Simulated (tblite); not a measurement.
## C$_{5}$H$_{9}$S: geometry relaxation (part 1 of 4)

C$_{5}$H$_{9}$S, multiplicity 2, computed with GFN2-xTB geometry optimisation, gas phase (tblite 0.8.0).

It belongs to a series of runs on one base structure; here: H removed from sp3 C.

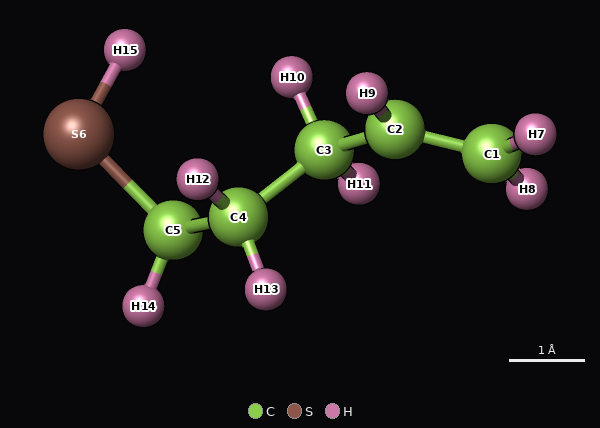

Fig. 1: The input geometry (ball-and-stick view, seen at a tilt; atoms are numbered from 1 in the order of the input). Bond lengths as drawn: C–C 1.34 to 1.52 Å, C–H 1.07 to 1.12 Å, C–S 1.81 Å and H–S 1.42 Å.

## Input
```
{"job": {"kind": "relax", "xc": "GFN2-xTB", "basis": "xTB"}, "charge": 0, "multiplicity": 2}
C      2.656400     0.269300    -0.570000
C      1.511400     0.404900     0.106300
C      0.180000     0.334700    -0.493000
C     -0.676200    -0.786600     0.073100
C     -1.998400    -0.715100    -0.637600
S     -3.148500     0.368300     0.235900
H      3.568700     0.339900    -0.007300
H      2.705500     0.116600    -1.623000
H      1.584400     0.557400     1.191900
H     -0.338500     1.299200    -0.275500
H      0.192800     0.219800    -1.595000
H     -0.795600    -0.611000     1.166100
H     -0.176800    -1.783700    -0.027000
H     -2.432200    -1.693400    -0.901000
H     -2.837500     1.687700    -0.171500
```

The first line tells a small driver script what to run in tblite; the rest is the geometry in Å.

Hardware: 1 CPU thread, shared host.

Run as:
```bash
OMP_NUM_THREADS=1 python <driver script> task.json out
```

## The program's output
```
step      E/eV     max force
  0    -500.96300    1.823
  1    -501.09408    1.550
  2    -501.21145    0.893
  3    -501.30703    1.198
  4    -501.38492    1.066
  5    -501.44558    0.622
  6    -501.47375    0.495
  7    -501.49874    0.381
  8    -501.51270    0.340
  9    -501.52170    0.260
 10    -501.53119    0.241
 11    -501.53961    0.254
 12    -501.54616    0.223
 13    -501.55216    0.245
 14    -501.55908    0.232
 15    -501.56584    0.211
 16    -501.57188    0.211
 17    -501.57766    0.225
 18    -501.58396    0.226
 19    -501.59005    0.189
 20    -501.59477    0.142
 21    -501.59803    0.142
 22    -501.60048    0.140
 23    -501.60113    0.207
 24    -501.60328    0.081
 25    -501.60397    0.056
 26    -501.60462    0.045
 27    -501.60500    0.048
 28    -501.60544    0.049
 29    -501.60576    0.053
 30    -501.60610    0.054
 31    -501.60643    0.051
 32    -501.60681    0.050
 33    -501.60720    0.052
 34    -501.60752    0.045
 35    -501.60777    0.045
 36    -501.60804    0.051
 37    -501.60845    0.050
 38    -501.60902    0.065
 39    -501.60959    0.057
 40    -501.60998    0.045
 41    -501.61030    0.049
 42    -501.61074    0.050
 43    -501.61130    0.057
 44    -501.61188    0.060
 45    -501.61245    0.070
 46    -501.61320    0.086
 47    -501.61461    0.117
 48    -501.61633    0.369
 49    -501.61693    0.308
 50    -501.62240    0.239
 51    -501.62007    0.379
 52    -501.62718    0.183
 53    -501.56951    1.388
 54    -501.63013    0.103
 55    -501.63222    0.098
 56    -501.61747    0.773
 57    -501.63764    0.094
 58    -501.64040    0.092
 59    -501.63987    0.434
 60    -501.64464    0.105
 61    -501.64595    0.118
 62    -501.64949    0.232
 63    -501.65143    0.112
 64    -501.65370    0.112
 65    -501.65495    0.109
 66    -501.65674    0.091
 67    -501.65791    0.110
 68    -501.65920    0.105
 69    -501.66034    0.082
 70    -501.66142    0.090
 71    -501.66264    0.086
 72    -501.66392    0.084
 73    -501.66487    0.078
 74    -501.66536    0.057
 75    -501.66570    0.059
 76    -501.66613    0.051
 77    -501.66691    0.058
 78    -501.66768    0.065
 79    -501.66834    0.060
 80    -501.66883    0.046
 81    -501.66923    0.054
 82    -501.66968    0.049
 83    -501.67021    0.050
 84    -501.67072    0.056
 85    -501.67114    0.054
 86    -501.67155    0.048
 87    -501.67198    0.047
 88    -501.67250    0.060
 89    -501.67305    0.058
 90    -501.67345    0.043
 91    -501.67373    0.037
 92    -501.67397    0.033
 93    -501.67418    0.026
 94    -501.67434    0.022
 95    -501.67445    0.036
 96    -501.67452    0.023
 97    -501.67458    0.023
 98    -501.67464    0.017
 99    -501.67468    0.017
100    -501.67473    0.018
101    -501.67478    0.019
102    -501.67484    0.018
103    -501.67491    0.021
104    -501.67499    0.024
105    -501.67507    0.026
106    -501.67516    0.028
107    -501.67527    0.027
108    -501.67546    0.031
109    -501.67574    0.036
110    -501.67603    0.047
111    -501.67626    0.038
112    -501.67642    0.043
113    -501.67654    0.034
114    -501.67670    0.038
115    -501.67689    0.037
116    -501.67707    0.030
117    -501.67725    0.045
118    -501.67745    0.051
119    -501.67762    0.035
120    -501.67774    0.024
121    -501.67780    0.026
122    -501.67785    0.033
123    -501.67793    0.036
124    -501.67806    0.040
125    -501.67819    0.031
126    -501.67831    0.026
127    -501.67840    0.019
128    -501.67845    0.014
129    -501.67848    0.012
130    -501.67849    0.009
```

## Trajectory as extended XYZ (Å, eV, eV/Å), 53 of the 131 frames kept, from step=0 to step=130
```
15
Properties=species:S:1:pos:R:3:forces:R:3 step=0 energy=-500.96300
C     2.6564    0.2693   -0.5700   -0.7610   0.2260   1.1340
C     1.5114    0.4049    0.1063    1.7120  -0.1790  -0.0530
C     0.1800    0.3347   -0.4930   -0.6450   0.8960  -0.6040
C    -0.6762   -0.7866    0.0731   -0.0450  -0.5000   0.1810
C    -1.9984   -0.7151   -0.6376   -0.4940  -0.2360   1.7390
S    -3.1485    0.3683    0.2359    0.0170   0.1240  -1.1950
H     3.5687    0.3399   -0.0073    0.2840  -0.0460  -0.2440
H     2.7055    0.1166   -1.6230    0.0050  -0.0550  -0.3080
H     1.5844    0.5574    1.1919   -0.2850  -0.0640  -0.4860
H    -0.3385    1.2992   -0.2755    0.1490  -0.4740  -0.1470
H     0.1928    0.2198   -1.5950    0.3350   0.0920   0.4630
H    -0.7956   -0.6110    1.1661   -0.0340  -0.1230  -0.5160
H    -0.1768   -1.7837   -0.0270   -0.3800   0.7400  -0.2410
H    -2.4322   -1.6934   -0.9010   -0.0910   0.8370   0.0420
H    -2.8375    1.6877   -0.1715    0.2330  -1.2390   0.2350
15
Properties=species:S:1:pos:R:3:forces:R:3 step=2 energy=-501.21145
C     2.6597    0.2731   -0.5533    0.0250  -0.0320  -0.2610
C     1.5339    0.4020    0.1151   -0.4000  -0.0180  -0.5980
C     0.1683    0.3593   -0.5066    0.5430  -0.5280   0.4740
C    -0.6778   -0.7965    0.0774   -0.0380   0.6950  -0.1290
C    -2.0153   -0.7234   -0.5709   -0.0330  -0.0790   0.8100
S    -3.1524    0.3706    0.1915   -0.7260  -0.3070  -0.3950
H     3.5799    0.3377   -0.0170    0.4740  -0.0500  -0.0500
H     2.7046    0.1160   -1.6254   -0.0270   0.0460   0.2750
H     1.5739    0.5552    1.1756   -0.1590   0.0390   0.3200
H    -0.3354    1.2865   -0.2802   -0.2410   0.3770   0.0180
H     0.2057    0.2237   -1.5817    0.2420   0.0840  -0.1890
H    -0.7962   -0.6156    1.1490    0.0930  -0.0230   0.1220
H    -0.1894   -1.7591   -0.0376    0.0320  -0.0580  -0.3170
H    -2.4378   -1.6626   -0.8997   -0.3090   0.2870  -0.0280
H    -2.8260    1.6411   -0.1637    0.5240  -0.4310  -0.0530
15
Properties=species:S:1:pos:R:3:forces:R:3 step=5 energy=-501.44558
C     2.6808    0.2753   -0.5491   -0.1120   0.0130   0.1800
C     1.5381    0.4012    0.1025    0.3210   0.0940   0.2180
C     0.1851    0.3623   -0.4997   -0.1760   0.2960  -0.2460
C    -0.6730   -0.7586    0.0844   -0.1680  -0.2330   0.2810
C    -2.0511   -0.7474   -0.4238   -0.2830  -0.0470  -0.4780
S    -3.2655    0.3360    0.1007   -0.4740   0.1650   0.0030
H     3.6321    0.3286   -0.0422   -0.0820  -0.0350  -0.0770
H     2.7028    0.1185   -1.6108    0.0530  -0.0060  -0.1490
H     1.5433    0.5540    1.1737    0.0420  -0.0020   0.0740
H    -0.3453    1.3003   -0.2879    0.1820   0.0410  -0.0790
H     0.2488    0.2378   -1.5806    0.0180   0.0140  -0.0750
H    -0.7765   -0.6195    1.1572    0.4210   0.1060   0.4460
H    -0.2056   -1.7286   -0.0884   -0.0070   0.0000  -0.1160
H    -2.4791   -1.5998   -0.9027   -0.0380  -0.3370  -0.0830
H    -2.7395    1.5478   -0.1608    0.3030  -0.0700   0.1010
15
Properties=species:S:1:pos:R:3:forces:R:3 step=8 energy=-501.51270
C     2.6826    0.2752   -0.5446   -0.0320  -0.0050  -0.0660
C     1.5459    0.4101    0.1126   -0.1960  -0.0120  -0.0220
C     0.1821    0.3738   -0.5061   -0.0220  -0.1070   0.1240
C    -0.6910   -0.7564    0.1043   -0.1380   0.1250  -0.0770
C    -2.0835   -0.7540   -0.4231   -0.0110   0.0080  -0.0180
S    -3.3274    0.3405    0.0722    0.2600   0.0430  -0.2150
H     3.6410    0.3224   -0.0543   -0.0470  -0.0240   0.0140
H     2.7061    0.1202   -1.6131   -0.0190   0.0240   0.0550
H     1.5407    0.5545    1.1851    0.0750   0.0160   0.0300
H    -0.3334    1.3155   -0.2978    0.0830   0.0990  -0.0760
H     0.2609    0.2429   -1.5884   -0.0570  -0.0100   0.0870
H    -0.7307   -0.6119    1.1952    0.1540  -0.0140  -0.1430
H    -0.2129   -1.7195   -0.1111   -0.1610   0.1380   0.0600
H    -2.4940   -1.6176   -0.9106    0.0600  -0.1420   0.0550
H    -2.6905    1.5123   -0.1479    0.0490  -0.1410   0.1930
15
Properties=species:S:1:pos:R:3:forces:R:3 step=10 energy=-501.53119
C     2.6769    0.2752   -0.5443   -0.0580   0.0050  -0.0020
C     1.5403    0.4120    0.1160   -0.0600  -0.0860  -0.0260
C     0.1763    0.3735   -0.5024    0.0010   0.0140   0.0380
C    -0.7069   -0.7496    0.1069    0.0870   0.1430  -0.1040
C    -2.0954   -0.7564   -0.4318    0.1300  -0.1100   0.0470
S    -3.3307    0.3458    0.0494    0.0100  -0.1370  -0.1580
H     3.6377    0.3187   -0.0571   -0.0720  -0.0060   0.0330
H     2.7060    0.1223   -1.6122   -0.0620   0.0150   0.0300
H     1.5463    0.5559    1.1907    0.0290   0.0080  -0.0410
H    -0.3217    1.3273   -0.3070    0.0090   0.0720  -0.0340
H     0.2595    0.2433   -1.5845   -0.0530  -0.0400   0.0780
H    -0.7028   -0.6094    1.1998   -0.0880  -0.0090  -0.1710
H    -0.2272   -1.7073   -0.1137   -0.1150   0.0220   0.0270
H    -2.4934   -1.6373   -0.9089    0.0680   0.0270   0.1340
H    -2.6693    1.4940   -0.1285    0.1720   0.0820   0.1470
15
Properties=species:S:1:pos:R:3:forces:R:3 step=12 energy=-501.54616
C     2.6696    0.2757   -0.5431   -0.0300  -0.0140   0.0190
C     1.5331    0.4079    0.1184    0.0790  -0.0380   0.0210
C     0.1713    0.3777   -0.4982    0.0240   0.1480  -0.0920
C    -0.7155   -0.7345    0.1035    0.1460  -0.0400  -0.0050
C    -2.1005   -0.7666   -0.4258    0.0890  -0.0270  -0.0110
S    -3.3367    0.3425    0.0102   -0.0760   0.0080  -0.0940
H     3.6322    0.3144   -0.0588   -0.0850   0.0060   0.0540
H     2.7012    0.1252   -1.6093   -0.0800   0.0000  -0.0410
H     1.5513    0.5573    1.1920   -0.0220  -0.0130  -0.0210
H    -0.3107    1.3429   -0.3183   -0.0400   0.0530   0.0170
H     0.2572    0.2415   -1.5758   -0.0280  -0.0420  -0.0640
H    -0.6836   -0.6077    1.1926   -0.2160   0.0520   0.0230
H    -0.2486   -1.6927   -0.1175    0.0560  -0.1270  -0.0430
H    -2.4899   -1.6501   -0.8985    0.0530  -0.0470   0.0940
H    -2.6347    1.4746   -0.0990    0.1290   0.0810   0.1420
15
Properties=species:S:1:pos:R:3:forces:R:3 step=15 energy=-501.56584
C     2.6576    0.2729   -0.5445    0.0560  -0.0280  -0.0360
C     1.5269    0.4008    0.1214   -0.0300   0.1510  -0.0400
C     0.1693    0.3947   -0.5023   -0.0170  -0.0920  -0.0200
C    -0.7077   -0.7245    0.0959   -0.0820  -0.1100   0.0810
C    -2.0895   -0.7765   -0.4321   -0.0620   0.0920  -0.0810
S    -3.3322    0.3460   -0.0437    0.0860   0.1650  -0.0660
H     3.6109    0.3106   -0.0488    0.0640  -0.0280   0.0150
H     2.6830    0.1287   -1.6113   -0.0270  -0.0050  -0.0310
H     1.5557    0.5566    1.1921   -0.0850  -0.0380   0.0310
H    -0.3044    1.3673   -0.3279   -0.0330  -0.0650   0.0110
H     0.2465    0.2338   -1.5760    0.0450   0.0770  -0.1040
H    -0.6984   -0.5981    1.1833   -0.1050   0.0480   0.1130
H    -0.2608   -1.6950   -0.1217    0.2100   0.0170  -0.0140
H    -2.4731   -1.6778   -0.8704   -0.0070  -0.0560   0.0390
H    -2.5883    1.4684   -0.0414   -0.0120  -0.1280   0.1010
15
Properties=species:S:1:pos:R:3:forces:R:3 step=18 energy=-501.58396
C     2.6515    0.2679   -0.5471   -0.0110   0.0410   0.0170
C     1.5215    0.4138    0.1180   -0.0470  -0.0120  -0.0340
C     0.1640    0.3988   -0.5096   -0.0110  -0.0730   0.0520
C    -0.7092   -0.7278    0.0996   -0.0350   0.1030  -0.0520
C    -2.0851   -0.7768   -0.4530    0.0320  -0.0540  -0.0400
S    -3.3231    0.3676   -0.0998    0.0930  -0.0030  -0.0490
H     3.6005    0.3025   -0.0401    0.0520  -0.0450  -0.0930
H     2.6639    0.1308   -1.6172    0.0560  -0.0040   0.0600
H     1.5459    0.5506    1.1938   -0.0780   0.0020  -0.0650
H    -0.3048    1.3764   -0.3353   -0.0620  -0.1490  -0.0180
H     0.2433    0.2385   -1.5886    0.0120   0.0680   0.0900
H    -0.7275   -0.5836    1.1904    0.0180  -0.0470  -0.0820
H    -0.2412   -1.6930   -0.1249    0.0490   0.1670   0.1440
H    -2.4612   -1.7075   -0.8384   -0.0930   0.0720   0.0160
H    -2.5428    1.4498    0.0246    0.0250  -0.0680   0.0540
15
Properties=species:S:1:pos:R:3:forces:R:3 step=20 energy=-501.59477
C     2.6464    0.2679   -0.5465   -0.0190   0.0420   0.0120
C     1.5145    0.4222    0.1137    0.0150  -0.1330   0.0410
C     0.1579    0.3978   -0.5111    0.0440   0.0980  -0.0170
C    -0.7157   -0.7211    0.0992    0.0810   0.0710  -0.0510
C    -2.0838   -0.7823   -0.4632    0.0460  -0.0540  -0.0430
S    -3.3111    0.3843   -0.1546    0.0270  -0.0060  -0.0140
H     3.5991    0.2919   -0.0431   -0.0110  -0.0210  -0.0920
H     2.6545    0.1324   -1.6164    0.0750  -0.0050   0.0320
H     1.5315    0.5466    1.1898   -0.0440   0.0390  -0.0120
H    -0.3088    1.3729   -0.3438   -0.1240   0.0000   0.0230
H     0.2438    0.2480   -1.5894   -0.0200  -0.0200   0.0300
H    -0.7425   -0.5767    1.1884    0.0350  -0.0140  -0.0290
H    -0.2264   -1.6736   -0.1181   -0.0010   0.0060   0.1360
H    -2.4618   -1.7228   -0.8137   -0.1330   0.0060  -0.0480
H    -2.5020    1.4206    0.0811    0.0290  -0.0100   0.0330
15
Properties=species:S:1:pos:R:3:forces:R:3 step=22 energy=-501.60048
C     2.6426    0.2704   -0.5461    0.0100  -0.0120  -0.0150
C     1.5102    0.4192    0.1130    0.0180  -0.0350   0.0370
C     0.1565    0.4016   -0.5124   -0.0040   0.0790  -0.0320
C    -0.7147   -0.7140    0.0950    0.0320  -0.0600   0.0210
C    -2.0786   -0.7879   -0.4741    0.0260   0.0000  -0.0340
S    -3.2953    0.3951   -0.1849   -0.0780  -0.0580  -0.0250
H     3.5978    0.2845   -0.0502    0.0110   0.0000  -0.0170
H     2.6543    0.1329   -1.6141    0.0400   0.0000  -0.0350
H     1.5200    0.5467    1.1866   -0.0050   0.0310   0.0670
H    -0.3206    1.3691   -0.3464   -0.0850   0.1040   0.0400
H     0.2423    0.2526   -1.5880   -0.0100  -0.0350  -0.0660
H    -0.7516   -0.5738    1.1833    0.0310   0.0550   0.0310
H    -0.2156   -1.6622   -0.1024    0.0170  -0.1100   0.0510
H    -2.4704   -1.7302   -0.8023   -0.0880  -0.0150  -0.0600
H    -2.4813    1.4040    0.1154    0.0850   0.0550   0.0360
15
Properties=species:S:1:pos:R:3:forces:R:3 step=25 energy=-501.60397
C     2.6416    0.2706   -0.5467   -0.0020  -0.0230   0.0000
C     1.5095    0.4169    0.1147   -0.0120   0.0530  -0.0110
C     0.1554    0.4068   -0.5145   -0.0340  -0.0180   0.0060
C    -0.7126   -0.7149    0.0946   -0.0110  -0.0420   0.0080
C    -2.0757   -0.7907   -0.4819    0.0080  -0.0090   0.0080
S    -3.2907    0.3979   -0.1949   -0.0010  -0.0340  -0.0140
H     3.5984    0.2816   -0.0542    0.0130  -0.0010   0.0120
H     2.6572    0.1331   -1.6152    0.0050   0.0070  -0.0150
H     1.5154    0.5486    1.1894    0.0160   0.0070   0.0090
H    -0.3303    1.3730   -0.3448    0.0010   0.0120   0.0080
H     0.2409    0.2527   -1.5913   -0.0120   0.0100  -0.0010
H    -0.7526   -0.5689    1.1835    0.0140   0.0490  -0.0140
H    -0.2100   -1.6651   -0.0926   -0.0040  -0.0490   0.0260
H    -2.4794   -1.7330   -0.8024   -0.0190   0.0290  -0.0390
H    -2.4715    1.3992    0.1286    0.0390   0.0100   0.0170
```

Time and hardware: the GFN2-xTB geometry optimisation behind this (15 atoms in its input) took 0.56 s of wall time on one thread of Arm Neoverse V2, with a peak memory of 0.18 GiB. The machine was shared, so the time is rough.
